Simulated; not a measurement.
FHOSi

```xyz
4

H    -0.6263   -0.4077    1.2333
O    -0.7887    0.6724   -1.2031
Si   -0.0615    0.0338   -0.0507
F     1.4766   -0.2986    0.0204
```

The product side of a reaction path; geometry: PBE0-D4/def2-TZVP.

All numbers below come from an electronic-structure code, RKS PBE0-D4/def2-TZVPP.

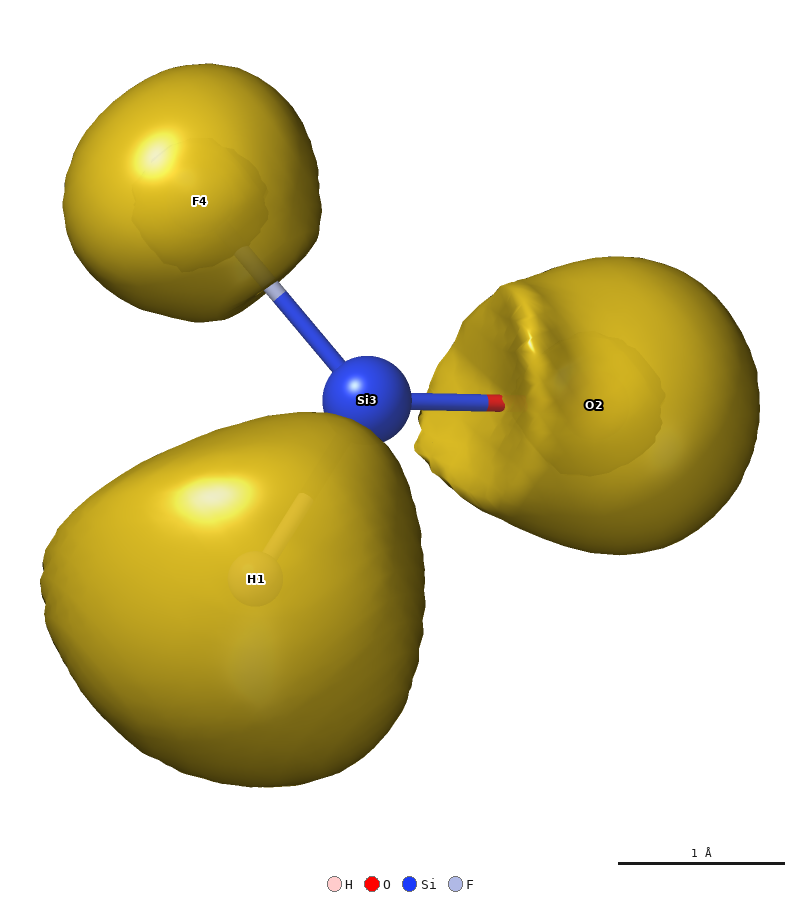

Figure 1. Isosurface of the ELF at 0.75 (yellow), seen at a tilt. Only the valence region is drawn (cores and ρ < 0.01 e/Å³ removed).

Describe the localisation domains.

The ELF exceeds this value in one region around a hydrogen nucleus, one region wrapped around F (its lone pairs, merged into a ring or cap) and one region wrapped around O (its lone pairs, merged into a ring or cap). Along the contacts the grid gives the following. Si–O (1.50 Å): the ELF peaks at about 0.80 between the atoms; a short, strongly polar bond. Si–F (1.58 Å): the ELF peaks at about 0.85 in the valence shell of F, 0.6 Å from its nucleus, and is about 0.40 at the midpoint.

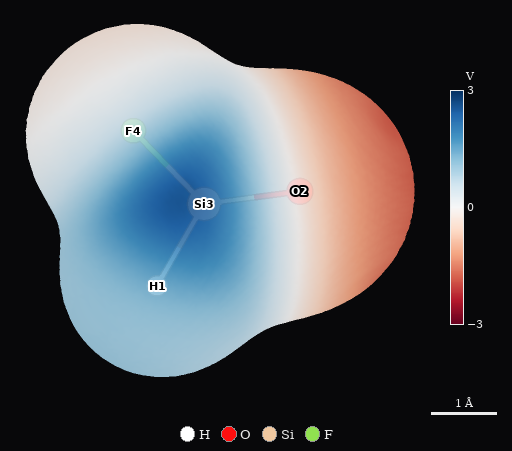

Figure 2. The electrostatic potential painted on the density surface at 0.001 e/bohr³, seen across its widest extent; red is negative and blue positive.

Where is the surface potential most negative and most positive?

The most negative region (about −1.8 V, or −42 kcal/mol for a unit charge) lies over O2, the most positive (about +2.5 V, or +58 kcal/mol for a unit charge) over Si3. O2 is a likely acceptor of a hydrogen bond.

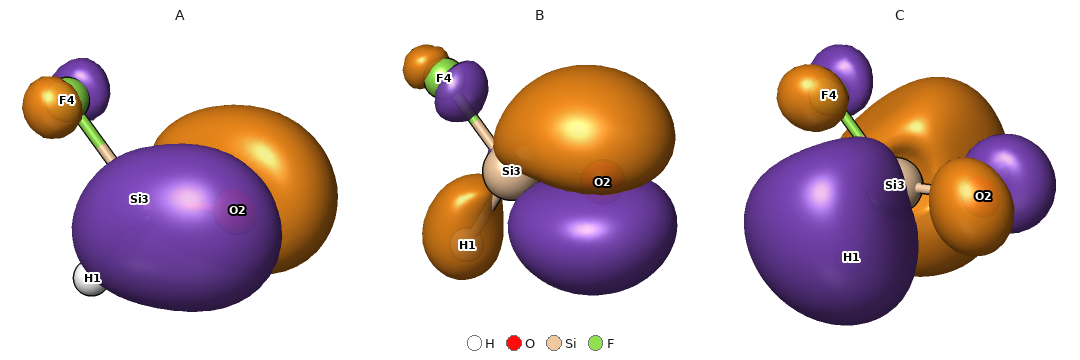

Figure 3. Three frontier orbitals at ±0.1 Å⁻³ᐟ² (orange and purple are the two phases), in no order.

Which picture is the HOMO−1, the HOMO and the LUMO?

A is the HOMO−1 (−9.39 eV). Its weight (Hirshfeld) is mainly on O2 (about 75 %) and Si3 (about 25 %); it changes sign across the molecular plane (π type); π-bonding across O2–Si3. B is the HOMO (−8.97 eV). By Hirshfeld shares it lies mainly on O2 (about 75 %) and Si3 (about 20 %); it is symmetric in the molecular plane (an in-plane orbital: σ, lone-pair or in-plane π type). C is the LUMO (−1.62 eV). By Hirshfeld shares it lies mainly on Si3 (about 70 %), O2 (about 15 %), H1 (about 10 %) and F4 (about 5 %); it changes sign across the molecular plane (π type).

What is the HOMO–LUMO gap?

7.35 eV between the orbital energies.

Time and hardware: the PBE0-D4/def2-TZVPP run behind this (4 atoms in its input) took 1.4 s of wall time on 2 threads of AMD EPYC 7R43. The command was `dft run in.yaml --threads 2 --pin off --events-out ev --progress --plain --max-ram 4352MiB`. The host was shared, and the program was a development build.
